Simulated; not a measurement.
**What other settings do to the phonons of (InP)1(CdS)3 [001] superlattice, started as zinc blende**

Wanted: the effect of changed and faulty phonon settings on (InP)1(CdS)3 [001] superlattice, started as zinc blende.

Program: an electronic-structure code. Level of theory: DFT PBE, scalar-relativistic, plane waves, PAW. Results are calculated unless marked as measured.

The structure was built from a prototype and need not be the compound's stable phase.

In doubt: the program warns that the response may not be converged on this k-mesh, which bears on the force constants and all frequencies.

### Step 1. The structure

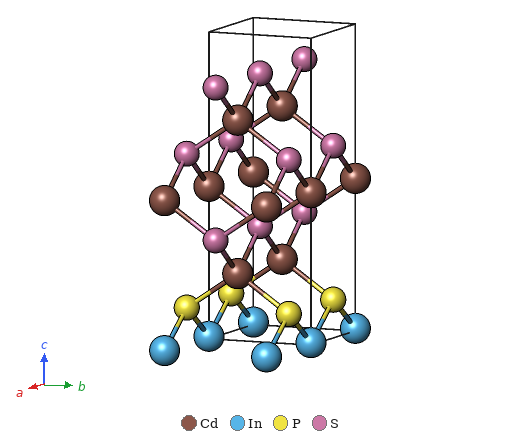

The cell as given, slightly off an axis (cadmium brown, indium blue, phosphorus yellow, sulfur pink). 2×1×1 cells are drawn. Some periodic images of atoms are drawn too.

### Step 2. Linear response at the zone centre

The cell comes from relaxations at this level that are not shown. The zone centre is the only wavevector solved here; it holds the modes that light can see, as far as symmetry allows. The response to a homogeneous field gives the Born charges and the dielectric tensor.

File input.yaml:

```yaml
crystal:
  lattice:
    - [2.9711384137, 2.9711384137, 0.0]
    - [-2.9969095241, 2.9969095241, 0.0]
    - [0.0, 0.0, 11.7937898918]
  atoms:
    - { symbol: Cd, position: [0.5, 0.5, 0.246013686] }
    - { symbol: Cd, position: [0.0, 0.0, 0.4967388033] }
    - { symbol: Cd, position: [0.5, 0.5, 0.7458332664] }
    - { symbol: In, position: [0.0, 0.0, 0.0080539842] }
    - { symbol: P, position: [0.5, 1.0, 0.1248124066] }
    - { symbol: S, position: [0.0, 0.5, 0.3771587797] }
    - { symbol: S, position: [0.5, 1.0, 0.6262926197] }
    - { symbol: S, position: [0.0, 0.5, 0.8750964542] }
kpoints:
  mp_grid: { grid: [8, 8, 4] }
hamiltonian:
  xc: pbe
scf:
  occupations: { method: fixed }
output:
  eigenvalues: true
phonons:
  method: dfpt
  dielectric: true
  rigid_motions: translations
```

Started as:

```
$ dft run input.yaml --threads 4 --pin off --max-ram 14336MiB --backend cpu --events-out ev --progress --plain --runs-dir out
```

Numbers of over 12 decimals in the logs are rounded to 6 here.

The program printed:

```text
Engine: dft, aarch64-unknown-linux-gnu
Pseudopotentials: kind: paw
Pseudopotential: Cd, paw, valence charge 20, recommended cutoff 420 eV (normal), Cd.paw
Pseudopotential: In, paw, valence charge 13, recommended cutoff 420 eV (normal), In.paw
Pseudopotential: P, paw, valence charge 5, recommended cutoff 420 eV (normal), P.paw
Pseudopotential: S, paw, valence charge 6, recommended cutoff 420 eV (normal), S.paw
Functional definition: PBE
  parameter kappa = 0.804
  parameter beta = 0.066725
  exchange = pbe_x(kappa = kappa, mu = beta*pi^2/3)
  correlation = pbe_c(beta = beta)
Crystal: 8 atoms, lattice volume = 210.029 Å³
Basis set: ecut = 420 eV, 4043 PW (Γ), exchange–correlation on 60×60×160 points (8 copies of the dense FFT grid, shifted against one another)
Bands: 58, of which v1, the nominal top of the filled ones, is band 48 counted from 1 (47 counted from 0)
Symmetry: 4 space group operations
k-points: 132 of 256 (irreducible under 1 space group operation, time reversal used)
Non-local potential: Cd, projectors of the file, l = 0: 3, l = 1: 2, l = 2: 2, l = 3: 1
Non-local potential: In, projectors of the file, l = 0: 2, l = 1: 2, l = 2: 2, l = 3: 2
Non-local potential: P, projectors of the file, l = 0: 2, l = 1: 2, l = 2: 2
Non-local potential: S, projectors of the file, l = 0: 2, l = 1: 2, l = 2: 2
PAW form: soft (Blöchl's): semilocal exchange-correlation on the pseudo side does not see the compensation charge
PAW one-centre angular grid: Cd, 590 points (default); XC on 64 Gauss nodes
PAW one-centre angular grid: In, 590 points (default); XC on 64 Gauss nodes
PAW one-centre angular grid: P, 110 points (default); XC on 64 Gauss nodes
PAW one-centre angular grid: S, 110 points (default); XC on 64 Gauss nodes
Initial density: superposition of atomic densities (neutral atoms: chi_scale 0, normalization atom), corrected by the library's trained network
Initial wavefunctions: pseudopotential atomic-orbital guess
Functional: x = pbe(κ = 0.804, μ = 0.219515), c = pbe(β = 0.066725)
SCF iter   1: F=—  HF=-33827.234655 eV  |F-HF|=—  |Δ(HF+E_count)|=         —  Δρ=9.72e-4  dr2=6.88e-3  ethr=1.77e-3  ⟨swp⟩=5.6  Hψ=24448  notcnv=0  defer=1025
preconditioner: auto → Resta (q_TF=auto, 2.395 Å⁻¹)  ε∞=4.5  [insulator: Δε(μ)=0.280 eV  Ē_g=11.666 eV  n_scr=56 (ndim 8)  ℏωp=21.7 eV  f_vac=0.113  ε∞_Penn≈4.5]
SCF iter   2: F=—  HF=-33827.233229 eV  |F-HF|=—  |Δ(HF+E_count)|=   1.43e-3  Δρ=4.55e-4  dr2=6.21e-4  ethr=7.17e-6  ⟨swp⟩=3.0  Hψ=15461  notcnv=0  defer=1056
SCF iter   3: F=—  HF=-33827.233288 eV  |F-HF|=—  |Δ(HF+E_count)|=   5.86e-5  Δρ=1.85e-4  dr2=9.83e-5  ethr=6.47e-7  ⟨swp⟩=2.0  Hψ=8898  notcnv=0  defer=1047
SCF iter   4: F=—  HF=-33827.233335 eV  |F-HF|=—  |Δ(HF+E_count)|=   4.70e-5  Δρ=5.24e-5  dr2=9.82e-6  ethr=1.02e-7  ⟨swp⟩=2.0  Hψ=10881  notcnv=0  defer=1016
SCF iter   5: F=—  HF=-33827.233334 eV  |F-HF|=—  |Δ(HF+E_count)|=   1.17e-6  Δρ=1.97e-5  dr2=1.08e-6  ethr=1.02e-8  ⟨swp⟩=2.0  Hψ=11921  notcnv=0  defer=964
SCF iter   6: F=—  HF=-33827.233278 eV  |F-HF|=—  |Δ(HF+E_count)|=   5.53e-5  Δρ=6.66e-6  dr2=1.34e-7  ethr=1.13e-9  ⟨swp⟩=2.3  Hψ=11655  notcnv=0  defer=935
SCF iter   7: F=—  HF=-33827.233278 eV  |F-HF|=—  |Δ(HF+E_count)|=   1.45e-7  Δρ=2.03e-6  dr2=1.13e-8  ethr=1.40e-10  ⟨swp⟩=2.6  Hψ=11478  notcnv=0  defer=935
SCF iter   8: F=—  HF=-33827.233278 eV  |F-HF|=—  |Δ(HF+E_count)|=   1.41e-8  Δρ=8.69e-7  dr2=2.10e-9  ethr=1.17e-11  ⟨swp⟩=2.8  Hψ=13428  notcnv=0  defer=933
SCF iter   9: F=—  HF=-33827.233278 eV  |F-HF|=—  |Δ(HF+E_count)|=   1.11e-9  Δρ=3.08e-7  dr2=2.32e-10  ethr=2.19e-12  ⟨swp⟩=2.0  Hψ=13102  notcnv=0  defer=933
SCF iter  10: F=-33827.233278 eV  HF=-33827.233278 eV  |F-HF|=0.00e0  |Δ(HF+E_count)|=  1.75e-10  Δρ=9.73e-8  dr2=2.35e-11  ethr=1.00e-12  ⟨swp⟩=16.9  Hψ=49177  notcnv=0
SCF 1 converged in 10 iterations: F = -33827.233278 eV  dr2 = 2.35e-11
  greatest PAW one-centre occupation: 1.000 electrons in one spin orbital (limit 2), on the Cd atom at site 0 (counted from 0), in its partial waves of l = 0
DFPT response loops at Γ: preconditioner auto → Resta (q_TF=auto, 2.395 Å⁻¹)  ε∞=14.6 (no band partly filled); β = 1.00, the filter's whole step (`scf.mixing.beta` (0.50) is not read by the response loops at its default; to damp them type it under 1.00, their step now; it binds the ground state too); Broyden in place of MSR1
── the response to a field inside a basis, on 18×18×8 k-points: an SCF that follows is theirs, and a resumed run solves both again ──
Bands: 49, of which v1, the nominal top of the filled ones, is band 48 counted from 1 (47 counted from 0)
k-points: 324
Initial density: handed on by an earlier stage of this run
Initial wavefunctions: pseudopotential atomic-orbital guess (no wavefunctions were taken with the density)
Eigensolver: Dense (324 Hₖ)
SCF iter   1: F=—  HF=-33826.961460 eV  |F-HF|=—  |Δ(HF+E_count)|=         —  Δρ=4.67e-4  dr2=1.70e-4  ethr=1.00e-1
preconditioner: auto → Resta (q_TF=auto, 2.395 Å⁻¹)  ε∞=6.1  [insulator: Δε(μ)=0.327 eV  Ē_g=9.594 eV  n_scr=56 (ndim 8)  ℏωp=21.7 eV  f_vac=0.111  ε∞_Penn≈6.1]
SCF iter   2: F=—  HF=-33826.961516 eV  |F-HF|=—  |Δ(HF+E_count)|=   5.60e-5  Δρ=2.30e-4  dr2=4.02e-5  ethr=1.78e-7
SCF iter   3: F=—  HF=-33826.961553 eV  |F-HF|=—  |Δ(HF+E_count)|=   3.73e-5  Δρ=5.73e-5  dr2=5.67e-6  ethr=4.18e-8
SCF iter   4: F=—  HF=-33826.961556 eV  |F-HF|=—  |Δ(HF+E_count)|=   2.91e-6  Δρ=1.24e-5  dr2=5.66e-7  ethr=5.90e-9
SCF iter   5: F=-33826.961557 eV  HF=-33826.961557 eV  |F-HF|=1.05e-7  |Δ(HF+E_count)|=   4.73e-7  Δρ=4.88e-6  dr2=7.48e-8  ethr=5.90e-10
SCF 1 converged in 5 iterations: F = -33826.961557 eV  dr2 = 7.48e-8
DFPT response loops at Γ: preconditioner auto → Resta (q_TF=auto, 2.395 Å⁻¹)  ε∞=13.5 (no band partly filled); β = 1.00, the filter's whole step (`scf.mixing.beta` (0.50) is not read by the response loops at its default; to damp them type it under 1.00, their step now; it binds the ground state too); Broyden in place of MSR1
WARN: field response: ε∞ stands inside a basis, on 18×18×8 points; the force constants stand on the 8×8×4 k-mesh, whose period is 8.37 times the interband length at k = (0.0000, 0.0000, 0.0000), direct gap 0.382 eV, under 14: take them and everything formed from them as unconverged, and compare with a denser kpoints.mp_grid
SCF converged after 10 iterations
Free energy (F): -33827.233278 eV
Harris-Foulkes:  -33827.233278 eV  (|F-HF|=0.00e0)
Internal energy: -33827.233278 eV  (E = F + TS)
E sigma→0 (E₀):  -33827.233278 eV
Fermi energy:    6.781459 eV
--- Per-component energies (eV) ---
  E_band       = -1632.146724
  E_kinetic    = 2144.014021
  E_local      = -14167.457855  (includes V_loc(G=0)·N_el)
  E_nonlocal   = 587.607301
  E_hartree    = 6417.810213
  E_xc         = -1096.125110
  E_vxc        = -1084.228608  (∫ρ·V_xc dr)
  E_paw        = -18776.132710  (= ΣΔE_a)
  E_vpaw       = -1947.702374  (= ΣTr[D̂ρ^β])
  E_aug_tail   = 0.000074  (compensation charges beyond the density's cutoff)
  E_ewald      = -8936.949213
  E_smearing   = -0.000000  (= −TS)
  E_closure    = 0.000000  (closes the sum)
  Σ components = -33827.233278   (vs F -33827.233278, Δ=0.00e0)
--- Band table (eV; the first three rows and the last of 132) ---
  k-point 0: bands = [... 44 lower, 5.4266, 6.1824, 6.2456, 6.6827, 7.0643, 9.1112, 9.1394, 9.7595, ... 6 higher]
  k-point 1: bands = [... 44 lower, 5.5385, 5.7428, 6.1771, 6.6507, 7.5165, 8.8744, 9.1365, 9.7438, ... 6 higher]
  k-point 2: bands = [... 44 lower, 5.5723, 5.7135, 6.0746, 6.6164, 8.0835, 8.4004, 9.1560, 9.7477, ... 6 higher]
  k-point 131: bands = [... 44 lower, 4.2596, 4.3364, 4.8523, 4.8822, 9.3768, 9.6684, 10.1918, 10.2790, ... 6 higher]
--- Phonons (Γ-DFPT): 16 representative perturbations + reference, on 132 of 256 k-points (Σ response iterations 58) ---
  k mesh reduced under 1 symmetry operation, with k and −k counted as one. Each operation leaves every solved perturbation unchanged. A smaller set is not considered because the run solves the response to a homogeneous field
  ASR residual: 1.523e-4 → 0.000e0 eV/Å²; symmetrization residual: 2.382e-5 eV/Å²
  ASR residual per site (eV/Å²): 2.27e-5 3.11e-5 3.72e-5 1.35e-5 4.65e-5 1.52e-4 1.38e-5 8.38e-5
  Γ frequencies (cm⁻¹): 0.00 0.00 0.00 46.89 46.91 48.97 51.14 55.64 59.28 96.80 100.27 143.23 201.17 203.08 220.46 221.01 234.64 245.23 262.78 268.81 274.94 282.55 298.69 335.01
  ε∞ (high-frequency dielectric tensor):
        8.083234    -0.274949     0.000000
       -0.274949     8.083234     0.000000
        0.000000     0.000000     7.342635
  ε⁰ (static dielectric tensor: ions relaxed, cell fixed):
       12.591854    -0.645451     0.000000
       -0.645451    12.591854     0.000000
        0.000000     0.000000    11.521542
  ε⁰ − ε∞ (ionic part):
        4.508619    -0.370502     0.000000
       -0.370502     4.508619     0.000000
        0.000000     0.000000     4.178907
  softest optical mode at Γ: 46.89 cm⁻¹; the repairs (sum rule, projections) moved no ω² at Γ by more than (2.51 cm⁻¹)²
  Born effective charges Z* (e; rows j = field, columns β = displacement):
    site 0:
         2.11310   -0.13044    0.00000
        -0.13044    2.11310    0.00000
         0.00000    0.00000    2.03369
    site 1:
         2.25789   -0.08642    0.00000
        -0.08642    2.25789    0.00000
         0.00000    0.00000    2.51658
    site 2:
         2.22399   -0.05007    0.00000
        -0.05007    2.22399    0.00000
         0.00000    0.00000    2.53676
    site 3:
         2.83389    0.05057    0.00000
         0.05057    2.83389    0.00000
         0.00000    0.00000    2.07531
    site 4:
        -2.16588   -0.22527   -0.00000
        -0.22527   -2.16588   -0.00000
        -0.00000   -0.00000   -1.66783
    site 5:
        -2.39144    0.10279   -0.00000
         0.10279   -2.39144   -0.00000
        -0.00000   -0.00000   -2.46297
    site 6:
        -2.29059    0.06156   -0.00000
         0.06156   -2.29059   -0.00000
        -0.00000    0.00000   -2.54447
    site 7:
        -2.58097    0.27727   -0.00000
         0.27727   -2.58097   -0.00000
        -0.00000   -0.00000   -2.48707
  Z* charge neutrality: 4.778e-2 e pre-enforcement
  solved inside a basis spanned on kpoints, on 18×18×8 k-points transformed towards the longest dipole: ε∞ is read to err by 4.0e-2, Z* by 3.1e-2 e (field_mesh: kpoints solves on kpoints); Z* is corrected for what the basis lacks
  optical modes at Γ without the LO–TO term, one row a degenerate level:
      ω (cm⁻¹)  modes    IR ((D/Å)²/amu)
         46.89      1             0.0393
         46.91      1             0.0000
         48.97      1             0.0081
         51.14      1             0.0009
         55.64      1             0.0062
         59.28      1             0.0000
         96.80      1             0.0052
        100.27      1             0.0461
        143.23      1             0.2536
        201.17      1            13.2959
        203.08      1            13.5098
        220.46      1             0.7465
        221.01      1            18.8349
        234.64      1             0.9350
        245.23      1             6.7620
        262.78      1             0.0924
        268.81      1             0.0036
        274.94      1             0.0405
        282.55      1             1.5105
        298.69      1             0.6983
        335.01      1             4.8530
  optical modes at Γ + LO–TO along q̂ = [1.0000, 0.0000, 0.0000]:
      ω (cm⁻¹)  modes    IR ((D/Å)²/amu)
         46.91      1             0.0001
         47.06      1             0.0268
         49.00      1             0.0055
         51.15      1             0.0006
         55.67      1             0.0044
         59.28      1             0.0000
         96.80      1             0.0052
        100.27      1             0.0461
        143.23      1             0.2536
        202.09      1            13.4482
        219.19      1             0.6542
        221.01      1            18.8349
        226.96      1             2.9817
        236.08      1             2.2228
        261.08      1             5.2715
        264.15      1             4.9842
        268.81      1             0.0036
        274.94      1             0.0405
        286.22      1             5.0297
        298.69      1             0.6983
        341.84      1             7.1300
  optical modes at Γ + LO–TO along q̂ = [0.0000, 1.0000, 0.0000]:
      ω (cm⁻¹)  modes    IR ((D/Å)²/amu)
         46.91      1             0.0001
         47.06      1             0.0268
         49.00      1             0.0055
         51.15      1             0.0006
         55.67      1             0.0044
         59.28      1             0.0000
         96.80      1             0.0052
        100.27      1             0.0461
        143.23      1             0.2536
        202.09      1            13.4482
        219.19      1             0.6542
        221.01      1            18.8349
        226.96      1             2.9817
        236.08      1             2.2228
        261.08      1             5.2715
        264.15      1             4.9842
        268.81      1             0.0036
        274.94      1             0.0405
        286.22      1             5.0297
        298.69      1             0.6983
        341.84      1             7.1300
  optical modes at Γ + LO–TO along q̂ = [0.0000, 0.0000, 1.0000]:
      ω (cm⁻¹)  modes    IR ((D/Å)²/amu)
         46.89      1             0.0393
         46.91      1             0.0000
         48.97      1             0.0081
         51.14      1             0.0009
         55.64      1             0.0062
         59.28      1             0.0000
         96.82      1             0.0016
        100.46      1             0.0158
        143.87      1             0.0676
        201.17      1            13.2959
        203.08      1            13.5098
        220.46      1             0.7465
        234.64      1             0.9350
        245.23      1             6.7620
        262.78      1             0.0924
        268.63      1             1.1939
        270.52      1            11.4232
        275.87      1             2.8364
        282.55      1             1.5105
        302.88      1             4.3437
        335.01      1             4.8530
```

Elapsed: 17 min, on 4 threads of Arm Neoverse V2, shared host; peak memory 6 GiB.

In the SCF lines HF is the Harris–Foulkes energy and dr2 the Hartree energy of the density residual, in eV; the loop may stop once dr2 is under the threshold and the program's other checks hold. Hψ counts applications of the Hamiltonian.

This step gave:

- gap on the k-mesh: 0.2829 eV
- volume per atom: 26.25 Å³
- sum-rule residual before enforcement: 1.52e-4 eV/Å²
- miss of the charge sum rule: 0.04778 e
- estimated error of the dielectric tensor: 0.03984
- estimated error of the Born charges: 0.03060 e
- point group: mm2
- highest optical mode at the zone centre (no LO-TO term): 335.0 cm⁻¹
- lowest optical zone-centre mode: 46.89 cm⁻¹
- mean high-frequency dielectric constant: 7.836
- largest Born charge (third of the trace): 2.581 e
- mean static dielectric constant: 12.24
- top of the zone-centre spectrum with the field: 341.8 cm⁻¹

Without the LO-TO term. Patterns of degenerate modes are one choice out of their space. Modes at Γ, with each element's share of the kinetic energy:

```csv
mode,frequency (cm⁻¹),symmetry,Cd %,In %,P %,S %
1,0.0,acoustic,58,20,5,17
2,0.0,acoustic,58,20,5,17
3,0.0,acoustic,58,20,5,17
4,46.9,not assigned,67,19,5,10
5,46.9,not assigned,76,11,2,10
6,49.0,B1,88,0,0,12
7,51.1,B2,54,33,3,10
8,55.6,B2,73,16,3,9
9,59.3,B1,36,51,10,3
10,96.8,A1,67,20,6,7
11,100.3,A1,70,16,0,14
12,143.2,A1,74,24,1,1
13,201.2,B1,18,1,0,81
14,203.1,B2,4,12,2,82
15,220.5,B1,12,0,0,87
16,221.0,A1,16,5,2,76
17,234.6,B1,11,0,0,89
18,245.2,B2,17,0,0,83
19,262.8,B2,13,0,3,84
20,268.8,A1,5,0,0,94
21,274.9,A1,7,3,8,82
22,282.6,B2,14,0,79,6
23,298.7,A1,2,12,77,9
24,335.0,B1,0,17,82,1
```

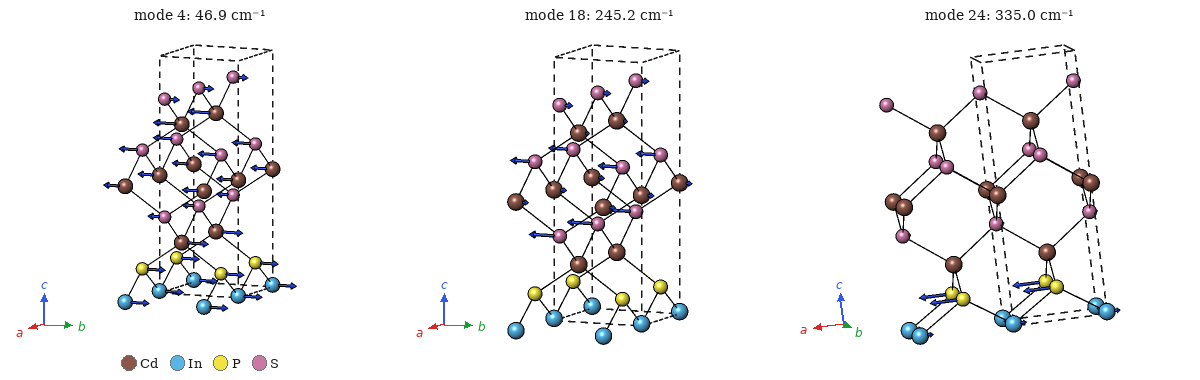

Displacement patterns of modes 4, 18 and 24 at Γ; arrows are exaggerated. 2×1×1 cells are drawn. Some periodic images of atoms are drawn too.

Before it was imposed, the acoustic sum rule was missed by 1.5e-4 eV/Å² and the charge sum rule by 0.048 e. The charge miss is large and points to the mesh or the basis. The lowest optical mode is real, 46.9 cm⁻¹.

The log warns of the k mesh: “the force constants stand on the 8×8×4 k-mesh, whose period is 8.37 times the interband length at k = (0.0000, 0.0000, 0.0000), direct gap 0.382 eV, under 14: take them and everything formed from them as unconverged”.

### Step 3. Test: a path without a q mesh

The change under test: a path without a q mesh. Against the base run the input also has no field response and a cap on SCF iterations.

input.yaml: that of step 2 with these lines changed.

```diff
@@ -20,2 +20,3 @@
   occupations: { method: fixed }
+  max_iter: 100
 output:
@@ -24,3 +25,2 @@
   method: dfpt
-  dielectric: true
-  rigid_motions: translations
+  qpath: { path: [[0, 0, 0], [0.5, 0, 0]], npoints: 10 }
```

The program printed:

```text
Error: invalid value for `phonons.qpath`: set with method: dfpt but no qmesh — the dispersion is interpolated from the force constants that qmesh's solves give; without qmesh the run has at most the zone centre's force constants, and it interpolates nothing from them; set qmesh ([4, 4, 4], say), the mesh of wave vectors that is solved, alongside qpath
```

Wall time 0.02 s (4 threads); peak memory 0.031 GiB.

The program refused the input before any cycle.

The program's message: “Error: invalid value for `phonons.qpath`: set with method: dfpt but no qmesh — the dispersion is interpolated from the force constants that qmesh's solves give; without qmesh the run has at most the z …”

The fault put into the input: a path without a q mesh.

### Step 4. Summary of results

```json
{
  "highest optical mode at the zone centre (no LO-TO term), base": "335 cm⁻¹",
  "lowest optical zone-centre mode, base": "46.9 cm⁻¹"
}
```

With a path without a q mesh the run was refused at the start: a path without a q mesh. With the field response the log warns that the k mesh is coarse for the force constants too, so the frequencies may not be converged. The starting cell was built on a prototype and not taken from a measurement, so the phase need not exist. These are harmonic frequencies at zero temperature: anharmonic shifts, linewidths and thermal expansion are left out.

[Logs are printed without paths, hosts, clocks, repeated set-up lines and the standing remarks that a program may print on its own settings, such as how far it seeks lower states.]

[Hosts, paths, dates, database ids (printed as entryN), source tags and the programs' standing remarks are cut or masked in the printed files.]
